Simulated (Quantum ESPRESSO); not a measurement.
# 1T-PdTe2, 1 layer: a series in biaxial strain, part 2 of 7

Wanted: a table for 1T-PdTe2, 1 layer against biaxial strain, and what can be fitted to it.

Quantum ESPRESSO 7.5; plane-wave DFT, PBE, GBRV ultrasoft pseudopotentials.

So far. Step 2 (Relaxing cell and ions of the reference):  The last row is no step: it is a fresh SCF in the final cell with a new plane-wave basis, -0 meV from the row before.

**3. Relaxing the ions, -4 %**

The input, m0.relax.in:

```
&control
  prefix = 'm0.relax'
  outdir = './out'
  pseudo_dir = './pseudo'
  nstep = 40
  forc_conv_thr = 0.0003
  calculation = 'relax'
  tstress = .true.
/
&system
  ibrav = 0
  nat = 3
  ntyp = 2
  ecutwfc = 50
  ecutrho = 250
  occupations = 'smearing'
  smearing = 'fd'
  degauss = 0.002
/
&electrons
  conv_thr = 1e-09
  mixing_beta = 0.4
  electron_maxstep = 120
  mixing_mode = 'plain'
/
&ions
/
ATOMIC_SPECIES
  Te  127.6000  te_pbe_v1.uspp.F.UPF
  Pd  106.4200  pd_pbe_v1.4.uspp.F.UPF
CELL_PARAMETERS angstrom
  3.87632079072000 0.00000000000000 0.00000000000000
  -1.93816039488000 3.35699227776000 0.00000000000000
  0.00000000000000 0.00000000000000 17.54099796700000
ATOMIC_POSITIONS crystal
  Te  0.666666666700 0.333333333300 0.420705059300
  Pd  0.000000000000 0.000000000000 0.500000000000
  Te  0.333333333300 0.666666666700 0.579294940700
K_POINTS automatic
  12 12 1 0 0 0
```

On the command line:

```console
$ OMP_NUM_THREADS=1 mpirun -n 4 pw.x -nk 4 -in m0.relax.in > m0.relax.out
```

The program printed:

```text
[banner, memory and clock lines left out]
Program PWSCF v.7.5 starts
[citation notice left out]

[...]
Message from routine setup:
[...]
bravais-lattice index     =            0
     lattice parameter (alat)  =       7.3252  a.u.
     unit-cell volume          =    1540.3555 (a.u.)^3
     number of atoms/cell      =            3
     number of atomic types    =            2
     number of electrons       =        28.00
     number of Kohn-Sham states=           18
     kinetic-energy cutoff     =      50.0000  Ry
     charge density cutoff     =     250.0000  Ry
     scf convergence threshold =      1.0E-09
     mixing beta               =       0.4000
     number of iterations used =            8  plain     mixing
     energy convergence thresh.=      1.0E-04
     force convergence thresh. =      3.0E-04
     Exchange-correlation=  SLA  PW   PBX  PBC
                           (   1   4   3   4   0   0   0)
     nstep                     =           40

[...]
PseudoPot. # 1 for Te read from file:
     ./pseudo/te_pbe_v1.uspp.F.UPF
     Pseudo is Ultrasoft + core correction, Zval =  6.0
     Generated by new atomic code, or converted to UPF format
     Using radial grid of  891 points,  5 beta functions with:
                l(1) =   0
                l(2) =   0
                l(3) =   1
                l(4) =   1
                l(5) =   2
     Q(r) pseudized with  6 coefficients,  rinner =    1.800   1.800   1.800
                                                       1.800   1.800

     PseudoPot. # 2 for Pd read from file:
     ./pseudo/pd_pbe_v1.4.uspp.F.UPF
     Pseudo is Ultrasoft + core correction, Zval = 16.0
     Generated by new atomic code, or converted to UPF format
     Using radial grid of  887 points,  6 beta functions with:
                l(1) =   0
                l(2) =   0
                l(3) =   1
                l(4) =   1
                l(5) =   2
                l(6) =   2
     Q(r) pseudized with  8 coefficients,  rinner =    1.130   1.130   1.130
                                                       1.130   1.130

     atomic species   valence    mass     pseudopotential
     Te                6.00   127.60000     Te( 1.00)
     Pd               16.00   106.42000     Pd( 1.00)

     12 Sym. Ops., with inversion, found

[...]
number of k points=    19  Fermi-Dirac smearing, width (Ry)=  0.0020
[...]
Dense  grid:   102983 G-vectors     FFT dimensions: (  40,  40, 180)

     Smooth grid:    73805 G-vectors     FFT dimensions: (  36,  36, 150)

     Initial potential from superposition of free atoms

     starting charge      27.4996, renormalised to      28.0000

     negative rho (up, down):  7.918E-02 0.000E+00
     Starting wfcs are   20 randomized atomic wfcs

     per-process dynamical memory:    78.7 Mb

     Self-consistent Calculation

     iteration #  1     ecut=    50.00 Ry     beta= 0.40
     Davidson diagonalization with overlap
     ethr =  1.00E-02,  avg # of iterations =  5.1

     negative rho (up, down):  7.809E-02 0.000E+00

     total energy              =    -250.45141000 Ry
     estimated scf accuracy    <       2.97792834 Ry

     iteration #  2     ecut=    50.00 Ry     beta= 0.40
[...]
negative rho (up, down):  8.014E-02 0.000E+00

[...]
total energy              =    -251.44693002 Ry
     estimated scf accuracy    <       3.02702884 Ry

     iteration #  3     ecut=    50.00 Ry     beta= 0.40
[...]
negative rho (up, down):  8.090E-02 0.000E+00

[...]
total energy              =    -251.70152823 Ry
     estimated scf accuracy    <       0.14258869 Ry

     iteration #  4     ecut=    50.00 Ry     beta= 0.40
[...]
negative rho (up, down):  8.196E-02 0.000E+00

[...]
total energy              =    -251.73064170 Ry
     estimated scf accuracy    <       0.00753343 Ry

     iteration #  5     ecut=    50.00 Ry     beta= 0.40
[...]
negative rho (up, down):  8.209E-02 0.000E+00

[...]
total energy              =    -251.73224906 Ry
     estimated scf accuracy    <       0.00052694 Ry

     iteration #  6     ecut=    50.00 Ry     beta= 0.40
[...]
negative rho (up, down):  8.224E-02 0.000E+00

[...]
total energy              =    -251.73229200 Ry
     estimated scf accuracy    <       0.00015075 Ry

[...]
iteration # 10     ecut=    50.00 Ry     beta= 0.40
[...]
negative rho (up, down):  8.230E-02 0.000E+00

[...]
total energy              =    -251.73233080 Ry
     estimated scf accuracy    <       0.00000013 Ry

     iteration # 11     ecut=    50.00 Ry     beta= 0.40
[...]
negative rho (up, down):  8.230E-02 0.000E+00

[...]
total energy              =    -251.73233083 Ry
     estimated scf accuracy    <          5.5E-09 Ry

     iteration # 12     ecut=    50.00 Ry     beta= 0.40
[...]
negative rho (up, down):  8.230E-02 0.000E+00

[...]
total energy              =    -251.73233083 Ry
     estimated scf accuracy    <          2.9E-09 Ry

     iteration # 13     ecut=    50.00 Ry     beta= 0.40
[...]
negative rho (up, down):  8.230E-02 0.000E+00

[...]
End of self-consistent calculation

          k = 0.0000 0.0000 0.0000 (  9225 PWs)   bands (ev):

   -51.1960 -51.1960 -51.1688 -12.9389 -11.0910  -5.2519  -5.1433  -5.1433
    -3.6458  -3.6458  -2.0440  -0.7374   0.3386   0.3386   2.1405   2.1405
     3.8897   4.1659

          k = 0.0000 0.0962 0.0000 (  9193 PWs)   bands (ev):

   -51.1964 -51.1961 -51.1687 -12.8625 -11.0751  -5.1891  -5.1700  -5.1092
    -3.6957  -3.6697  -2.1064  -0.6220  -0.0468   0.2290   1.6162   2.0483
     4.0126   4.3502

[...]
the Fermi energy is     0.3111 ev

!    total energy              =    -251.73233083 Ry
     estimated scf accuracy    <          7.6E-10 Ry
     smearing contrib. (-TS)   =      -0.00016889 Ry
     internal energy E=F+TS    =    -251.73216194 Ry

     The total energy is F=E-TS. E is the sum of the following terms:
     one-electron contribution =    -828.79199603 Ry
     hartree contribution      =     419.41848878 Ry
     xc contribution           =     -60.31464500 Ry
     ewald contribution        =     217.95599031 Ry

     convergence has been achieved in  13 iterations

     negative rho (up, down):  8.230E-02 0.000E+00

     Forces acting on atoms (cartesian axes, Ry/au):

     atom    1 type  1   force =     0.00000000    0.00000000   -0.03749449
     atom    2 type  2   force =     0.00000000   -0.00000000    0.00000000
     atom    3 type  1   force =    -0.00000000   -0.00000000    0.03749449

     Total force =     0.053025     Total SCF correction =     0.000029

     Computing stress (Cartesian axis) and pressure

     negative rho (up, down):  8.230E-02 0.000E+00
          total   stress  (Ry/bohr**3)                   (kbar)     P=       27.05
   0.00021233  -0.00000000   0.00000000           31.23       -0.00        0.00
  -0.00000000   0.00021233   0.00000000           -0.00       31.23        0.00
   0.00000000   0.00000000   0.00012701            0.00        0.00       18.68

     BFGS Geometry Optimization
     Energy error            =      2.8E-03 Ry
     Gradient error          =      3.7E-02 Ry/Bohr

     number of scf cycles    =   1
     number of bfgs steps    =   0

     energy             new  =    -251.7323308268 Ry

     new trust radius        =       0.0374944908 bohr
     new conv_thr            =       0.0000000010 Ry

ATOMIC_POSITIONS (crystal)
Te               0.6666666667        0.3333333333        0.4195739247
Pd               0.0000000000       -0.0000000000        0.5000000000
Te               0.3333333333        0.6666666667        0.5804260753

[...]
NEW-OLD atomic charge density approx. for the potential

     negative rho (up, down):  8.232E-02 0.000E+00

     per-process dynamical memory:    85.4 Mb

[...]
!    total energy              =    -251.73486181 Ry
[...]
Total force =     0.042595     Total SCF correction =     0.000052
[...]
number of bfgs steps    =   1
[...]
energy             new  =    -251.7348618095 Ry
[...]
WARNING: bfgs curvature condition failed, Theta= 0.996
     new trust radius        =       0.0412439398 bohr
[...]
!    total energy              =    -251.73703662 Ry
[...]
Total force =     0.032112     Total SCF correction =     0.000010
[...]
number of bfgs steps    =   2
[...]
energy             new  =    -251.7370366215 Ry
[...]
new trust radius        =       0.0618659098 bohr
[...]
!    total energy              =    -251.73918219 Ry
[...]
Total force =     0.017002     Total SCF correction =     0.000017
[...]
number of bfgs steps    =   3
[...]
energy             new  =    -251.7391821948 Ry
[...]
new trust radius        =       0.0696091468 bohr
[...]
!    total energy              =    -251.74004636 Ry
[...]
Total force =     0.000554     Total SCF correction =     0.000007
[...]
number of bfgs steps    =   4
[...]
energy             new  =    -251.7400463584 Ry
[...]
new trust radius        =       0.0023466664 bohr
[...]
Self-consistent Calculation

     iteration #  1     ecut=    50.00 Ry     beta= 0.40
     Davidson diagonalization with overlap
     ethr =  1.00E-06,  avg # of iterations =  2.0

     Threshold (ethr) on eigenvalues was too large:
     Diagonalizing with lowered threshold

     Davidson diagonalization with overlap
     ethr =  2.45E-09,  avg # of iterations =  4.0

     negative rho (up, down):  8.186E-02 0.000E+00

     total energy              =    -251.74004725 Ry
     estimated scf accuracy    <       0.00000012 Ry

[...]
iteration #  7     ecut=    50.00 Ry     beta= 0.40
[...]
negative rho (up, down):  8.186E-02 0.000E+00

[...]
End of self-consistent calculation

          k = 0.0000 0.0000 0.0000 (  9225 PWs)   bands (ev):

   -50.9854 -50.9453 -50.9453 -12.5441 -11.1682  -5.0315  -4.6269  -4.6269
    -3.3534  -3.3534  -2.1639  -0.9955   0.4205   0.4205   1.9988   1.9988
     3.8197   4.3313

          k = 0.0000 0.0962 0.0000 (  9193 PWs)   bands (ev):

   -50.9853 -50.9457 -50.9454 -12.4720 -11.1419  -4.9609  -4.6718  -4.6004
    -3.4030  -3.3725  -2.2158  -0.8819   0.0372   0.3286   1.4908   1.9030
     3.9524   4.4334

[...]
the Fermi energy is     0.2301 ev

!    total energy              =    -251.74004728 Ry
     estimated scf accuracy    <          4.9E-12 Ry
     smearing contrib. (-TS)   =      -0.00021846 Ry
     internal energy E=F+TS    =    -251.73982882 Ry

     The total energy is F=E-TS. E is the sum of the following terms:
     one-electron contribution =    -809.01220177 Ry
     hartree contribution      =     409.66315908 Ry
     xc contribution           =     -60.19039247 Ry
     ewald contribution        =     207.79960634 Ry

     convergence has been achieved in   7 iterations

     negative rho (up, down):  8.186E-02 0.000E+00

     Forces acting on atoms (cartesian axes, Ry/au):

     atom    1 type  1   force =     0.00000000    0.00000000    0.00000263
     atom    2 type  2   force =     0.00000000   -0.00000000    0.00000000
     atom    3 type  1   force =     0.00000000    0.00000000   -0.00000263

     Total force =     0.000004     Total SCF correction =     0.000005
     SCF correction compared to forces is large: reduce conv_thr to get better values

     Computing stress (Cartesian axis) and pressure

     negative rho (up, down):  8.186E-02 0.000E+00
          total   stress  (Ry/bohr**3)                   (kbar)     P=        6.67
   0.00006849  -0.00000000   0.00000000           10.08       -0.00        0.00
  -0.00000000   0.00006849   0.00000000           -0.00       10.08        0.00
   0.00000000   0.00000000  -0.00000104            0.00        0.00       -0.15

     Energy error            =      9.2E-07 Ry
     Gradient error          =      2.6E-06 Ry/Bohr

     bfgs converged in   6 scf cycles and   5 bfgs steps
     (criteria: energy <  1.0E-04 Ry, force <  3.0E-04 Ry/Bohr)

     End of BFGS Geometry Optimization

     Final energy             =    -251.7400472778 Ry

     File ./out/m0.relax.bfgs deleted, as requested
Begin final coordinates

ATOMIC_POSITIONS (crystal)
Te               0.6666666667        0.3333333333        0.4142925399
Pd              -0.0000000000        0.0000000000        0.5000000000
Te               0.3333333333        0.6666666667        0.5857074601
End final coordinates

[...]
```

The job ended after 2 min (4 MPI ranks of Arm Neoverse V1, shared host; peak memory 0.72 GiB; 7.9 min of CPU time).

Relaxation path:

| step | energy less that of the first step (eV) | largest force (eV/Å) |
| --- | --- | --- |
| 1 | 0.0000 | 0.9640 |
| 2 | -0.0344 | 0.7744 |
| 3 | -0.0640 | 0.5838 |
| 4 | -0.0932 | 0.3091 |
| 5 | -0.1050 | 0.0101 |
| 6 | -0.1050 | 0.0001 |

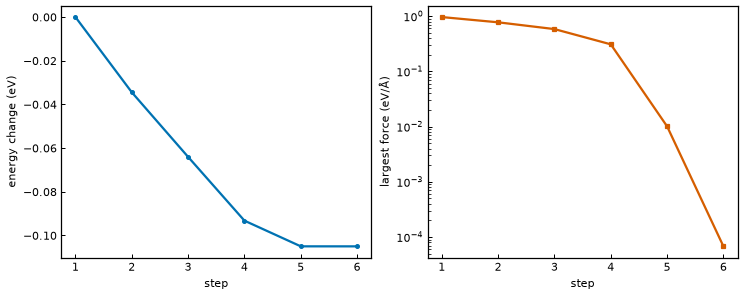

Energy and largest force along the relaxation.

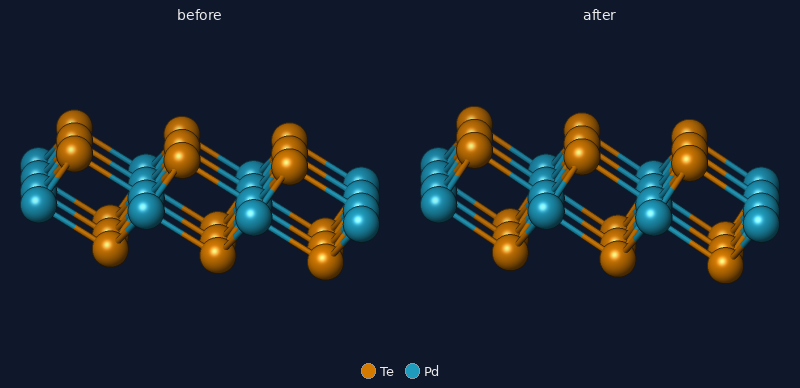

The structure before and after the relaxation, drawn at the same scale.

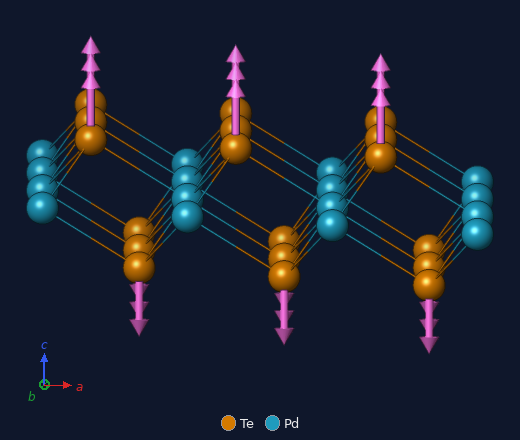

Displacements in the relaxation, exaggerated; the longest in the cell stands for 0.11 Å. 3×3×1 cells are drawn. Some periodic images of atoms are drawn too.

The atoms that moved most (Å):

| atom | dx | dy | dz | length |
| --- | --- | --- | --- | --- |
| Te1 | 0.000 | 0.000 | -0.112 | 0.112 |
| Te3 | 0.000 | 0.000 | 0.112 | 0.112 |

The relaxed structure:

```
CELL_PARAMETERS angstrom
3.87632 0.00000 0.00000
-1.93816 3.35699 0.00000
0.00000 0.00000 17.54100
ATOMIC_POSITIONS crystal
Te 0.66667 0.33333 0.41429
Pd 0.00000 0.00000 0.50000
Te 0.33333 0.66667 0.58571
```

The relaxation lowers the energy by 35 meV an atom.

Numbers from this step:

```
free energy             : -3425.0978 eV
energy at zero smearing : -3425.0963 eV
Fermi energy            : 0.2301 eV
```

(Continued in part 3 of 7.)

[Logs are printed without paths, hosts, clocks, repeated set-up lines and the standing remarks that a program may print on its own settings, such as how far it seeks lower states.]

[Hosts, paths, dates, database ids (printed as entryN), source tags and the programs' standing remarks are cut or masked in the printed files.]

[Maps of the electrostatic potential energy from the unnamed code leave out the sawtooth potential of an applied field or a dipole correction, so their vacuum need not be flat; planar profiles and work functions include it.]
